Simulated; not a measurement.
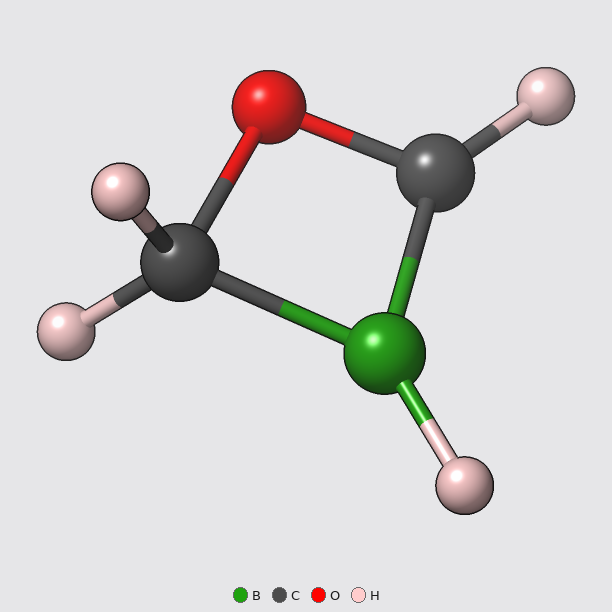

Every bond is drawn as one stick, whatever its order.

The species has charge +1 and is a spin singlet. The geometry was computed by an optimisation with PBE-D4/def2-SVP. No frequency run is at hand to confirm it as a minimum.

Identify the structure.

It has 8 atoms: 2 carbon, 4 hydrogen, 1 boron and 1 oxygen (C2H4BO(+)). The point group is Cs. Coordination, clear cases only: 1 O bent.

Time and hardware: the run behind this (8 atoms in its input) took 19 s of wall time on 2 threads of Intel Xeon Platinum 8259CL. The host was shared, and the program was a development build.
